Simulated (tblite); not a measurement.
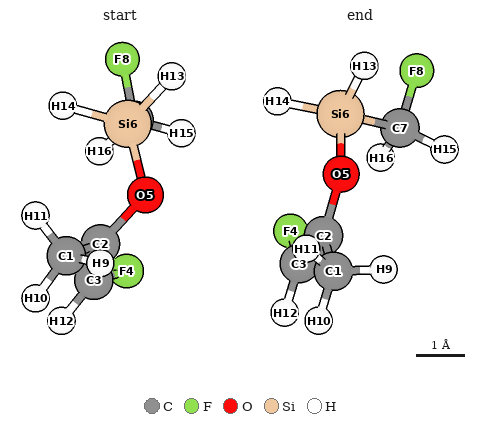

The structure of C$_{4}$H$_{8}$F$_{2}$OSi before (left) and after (right) a relaxation, at one scale.

Style: ball-and-stick. Shown from a free direction.

Method: GFN2-xTB geometry optimisation, gas phase (tblite 0.8.0). 

Q: Summarise the run.

A: After 191 geometry steps the energy has fallen by 0.350 eV. The largest move after the best rigid fit is that of F4, 1.81 Å. By element the largest moves are F 1.81 Å, H 1.39 Å, O 1.03 Å, C 0.81 Å, Si 0.67 Å. Among the contacts that change: Si6–C7 1.852 → 1.920 Å, C2–O5 1.397 → 1.345 Å, Si6–H13 1.496 → 1.456 Å, O5–Si6 1.671 → 1.636 Å. Among the angles between lasting bonds that change: C2–O5–Si6 119.3° → 135.3°, O5–Si6–H13 107.0° → 97.4°, H13–Si6–H14 105.8° → 115.2°. Among other motions, groups turn about C2–O5 by about 80°. The run took 2 s on 1 thread of Arm Neoverse N1, on a shared host.
